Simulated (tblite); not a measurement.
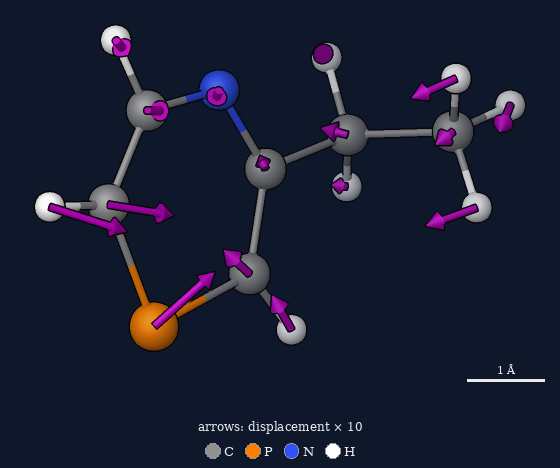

A relaxation of C6H8NP. The starting structure is drawn; purple arrows show the displacements, 10 times their true length. The two geometries are superimposed by the best rigid fit.

A ball-and-stick model, seen at a tilt.

Method: GFN2-xTB geometry optimisation, gas phase (tblite). 

Question: What did the optimiser do to the structure, and how much energy did it gain?

Answer: After 50 geometry steps the energy has fallen by 41.3 kJ/mol. The atom that moves furthest after the best rigid fit is an H atom (0.12 Å). Largest moves by element: H 0.12 Å, P 0.11 Å, C 0.10 Å, N 0.04 Å. Among the contacts that change: C–P 1.841 → 1.732 Å, C–N 1.368 → 1.326 Å, C–C 1.505 → 1.530 Å, C–C 1.529 → 1.504 Å. Bond angles that change, for instance: H–C–H 105.4° → 109.2°, C–C–H 121.2° → 118.2°, C–C–N 127.9° → 125.2°.
